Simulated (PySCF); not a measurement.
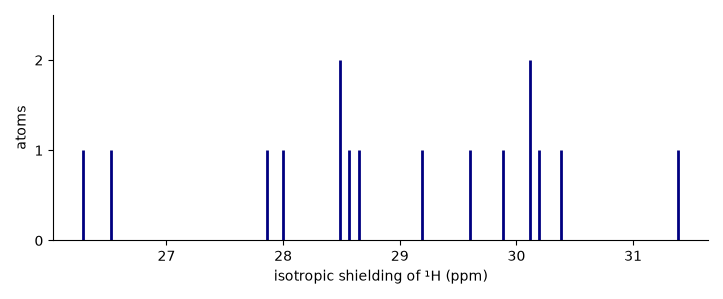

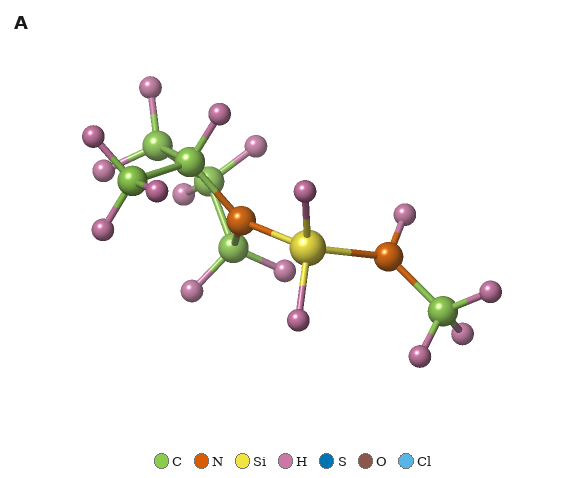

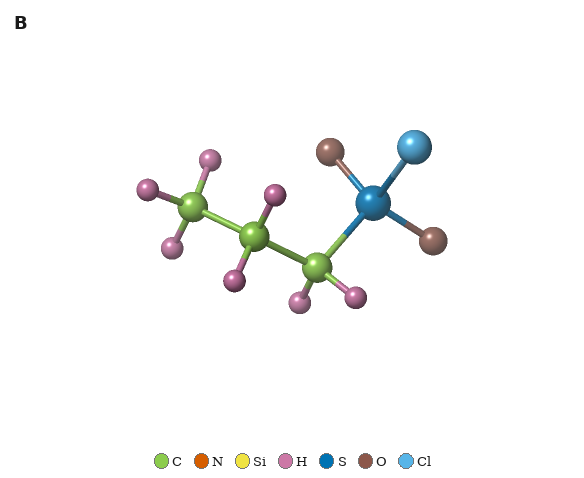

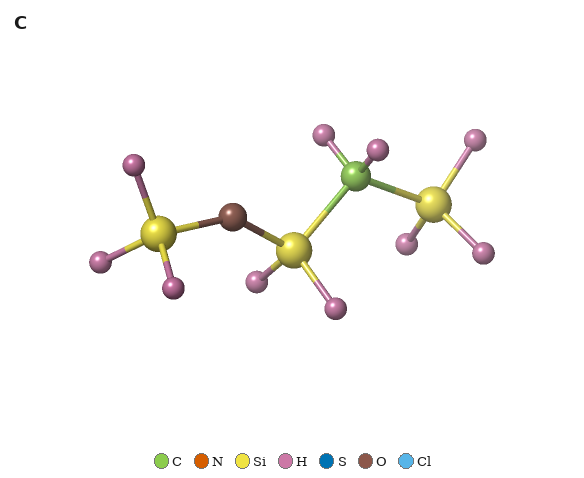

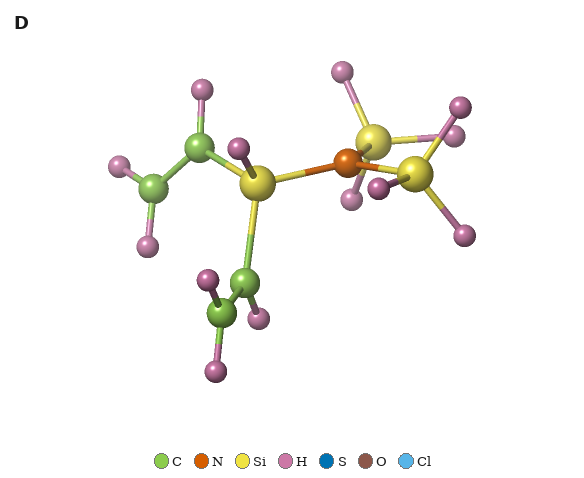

The sticks are computed shieldings of one of the molecules, for one fixed geometry (PBE0-D3(BJ)/def2-SVP) with near-equal lines merged to their mean. Low shielding means a high chemical shift. Method: GIAO PBE0/pcSseg-1 NMR shielding, non-relativistic, IEF-PCM dichloromethane (PySCF 2.14.0).

### Which molecule gives this pattern?

A, `CN[SiH2]N1CCC[C@H]1C`. Its 16 H atoms give lines at 26.28, 26.53, 27.86, 28.00, 28.48 (2 atoms), 28.57, 28.65, 29.19, 29.60, 29.89, 30.12 (2 atoms), 30.19, 30.38, 31.39 ppm.

Timing: 4 timed runs behind this (PBE0/pcSseg-1 NMR shielding; inputs of 14 to 25 atoms) needed 13 to 58 s of wall time each, on one thread of Arm Neoverse V1 or Arm Neoverse V2. The hosts were shared, so the times are rough.
